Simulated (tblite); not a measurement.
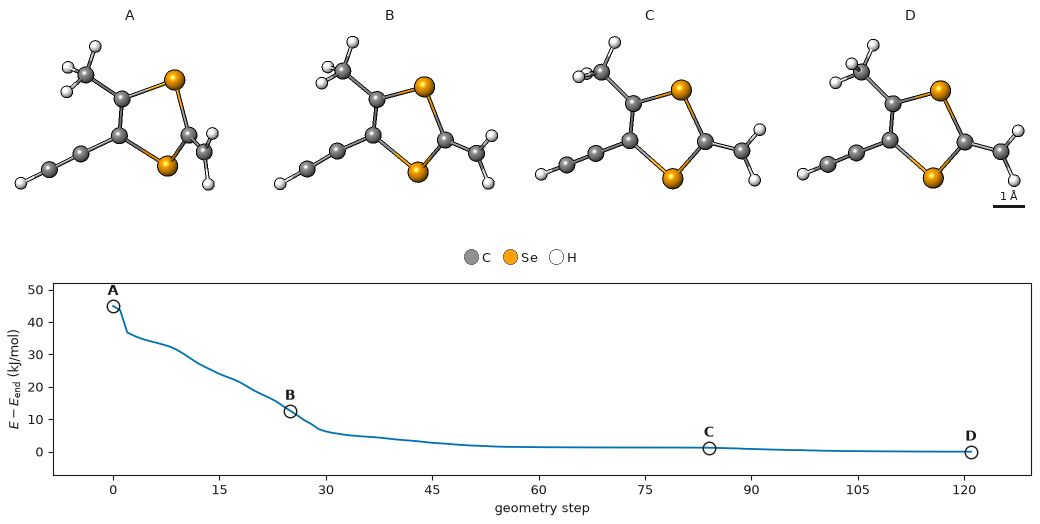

Frames of a relaxation of C₇H₆Se₂, marked on the history of the run. Style: ball-and-stick. Shown at a tilt.

These are results of GFN2-xTB geometry optimisation, gas phase (tblite), not measurements. 

### What happens along the run?

The largest moves after the best rigid fit, 1.05 Å, are those of Se and H atoms. Largest moves by element: Se 1.05 Å, H 1.05 Å, C 0.58 Å. Near-neighbour distances that change, for instance: C–C 1.448 → 1.405 Å, C–H 1.112 → 1.088 Å, C–H 1.071 → 1.049 Å, C–Se 1.921 → 1.903 Å. Among the angles between lasting bonds that change: C–Se–C 85.4° → 94.0°, C–Se–C 84.7° → 93.1°, H–C–H 120.0° → 117.1°. Among other motions, torsion angles change about C–C by about 60°, C–Se by about 50°, C–Se by about 50°. The energy falls by 44.9 kJ/mol in 121 geometry steps. The run took 0.83 s on 1 thread of Arm Neoverse V2, on a shared host. From step 0 to 25: a Se atom moves most (0.74 Å), energy −32.3 kJ/mol. From step 25 to 84: an H atom moves most (0.59 Å), energy −11.4 kJ/mol. From step 84 to 121: H atoms move most (0.67 Å), energy −1.21 kJ/mol.

| step | E − E(0), kJ/mol |
| --- | --- |
| 0 | 0.00 |
| 1 | -1.29 |
| 2 | -8.15 |
| 3 | -9.20 |
| 4 | -10.07 |
| 5 | -10.71 |
| 6 | -11.25 |
| 7 | -11.86 |
| 8 | -12.50 |
| 9 | -13.51 |
| 10 | -14.81 |
| 16 | -21.81 |
| 22 | -28.25 |
| 28 | -36.44 |
| 33 | -39.80 |
| 39 | -40.93 |
| 45 | -42.18 |
| 51 | -43.06 |
| 57 | -43.46 |
| 63 | -43.56 |
| 68 | -43.61 |
| 74 | -43.63 |
| 80 | -43.65 |
| 86 | -43.80 |
| 92 | -44.20 |
| 98 | -44.52 |
| 103 | -44.73 |
| 109 | -44.82 |
| 115 | -44.89 |
| 121 | -44.92 |
